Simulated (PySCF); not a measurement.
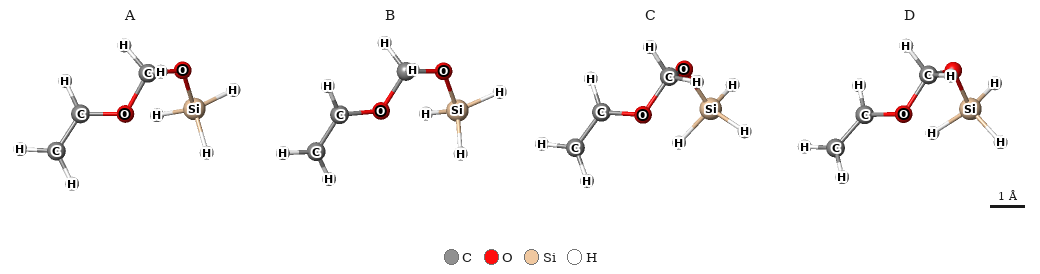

4 geometries from one relaxation of C3H8O2Si, in shuffled order. Style: ball-and-stick. Shown at a tilt.

The start comes from GFN2-xTB. Its atoms were then displaced at random by about 0.01 Å.

All numbers below come from PBE0-D3(BJ)/def2-SVP geometry optimisation, gas phase in PySCF 2.14.0, density-fitted response routines. 

> Order the frames from highest to lowest energy.

B, A, D, C. They are steps 0, 16, 23, 31, at +8.98 kcal/mol, +2.34 kcal/mol, +1.46 kcal/mol relative to the last. An H atom moves most after the best rigid fit: 1.13 Å. Largest moves by element: H 1.13 Å, O 0.79 Å, C 0.45 Å, Si 0.21 Å. Among the contacts that change: O–Si 2.736 → 3.062 Å, C–O 1.328 → 1.384 Å, O–Si 1.631 → 1.682 Å, C–H 1.044 → 1.092 Å. Among the angles between lasting bonds that change: O–Si–H 96.8° → 105.4°, O–C–H 111.5° → 107.6°, H–Si–H 114.0° → 110.5°. Among other motions, groups turn about C–O by about 100°, C–O by about 55°. The energy falls by 8.98 kcal/mol in 31 geometry steps. The run took 3.4 min on 1 thread of Arm Neoverse V1, on a shared host.
